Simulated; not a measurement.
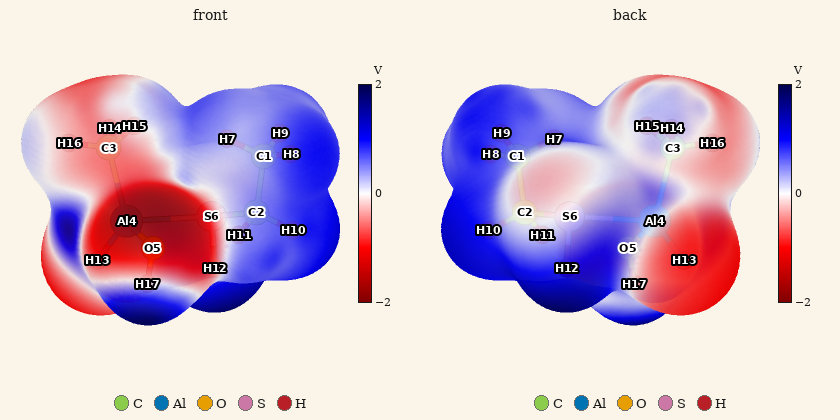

Figure. C3H11AlOS. The electrostatic potential painted on the density surface at 0.002 e/bohr³, seen from the front and from behind; the colour scale runs from red (negative) to blue (positive).

Geometry: PBE0-D4/def2-SVP.

Computed with isolated molecule in a Gaussian basis; Kohn-Sham density functional theory, functional PBE0.

```yaml
atoms:
  - { symbol: C, position_ang: [-1.3899, -1.7919, -0.2298] }
  - { symbol: C, position_ang: [-1.5852, -0.6059, -1.1515] }
  - { symbol: C, position_ang: [1.6596, 0.3767, 1.2765] }
  - { symbol: Al, position_ang: [0.6665, 1.5671, 0.0795] }
  - { symbol: O, position_ang: [-0.9678, 1.9350, 0.5682] }
  - { symbol: S, position_ang: [0.0423, -0.0593, -1.7975] }
  - { symbol: H, position_ang: [-0.7649, -1.5261, 0.6355] }
  - { symbol: H, position_ang: [-2.3673, -2.1185, 0.1557] }
  - { symbol: H, position_ang: [-0.9246, -2.6443, -0.7474] }
  - { symbol: H, position_ang: [-2.2089, -0.8644, -2.0191] }
  - { symbol: H, position_ang: [-2.0081, 0.2544, -0.6110] }
  - { symbol: H, position_ang: [-0.4047, 0.9043, -2.6333] }
  - { symbol: H, position_ang: [1.3926, 2.6589, -0.8440] }
  - { symbol: H, position_ang: [2.4484, -0.1881, 0.7518] }
  - { symbol: H, position_ang: [1.0070, -0.3505, 1.7880] }
  - { symbol: H, position_ang: [2.1594, 0.9622, 2.0676] }
  - { symbol: H, position_ang: [-1.3673, 2.7814, 0.3595] }
```

Which sites attract a positive test charge, and which a negative one?

A positive charge is drawn to the negative regions and a negative charge to the positive ones. The most negative region (about −1.8 V) lies over O5, the most positive (about +1.9 V) over H12 and H17. O5 is a likely acceptor of a hydrogen bond.

Cost: the run behind this (17 atoms in its input) took 12 s of wall time on 2 threads of Arm Neoverse V2. Launch command: `dft run input.yaml --threads 2 --pin off --max-ram 6090MiB --events-out events.jsonl --progress --plain --runs-dir runs`. The host was shared, so the time is rough. The program was a development build.
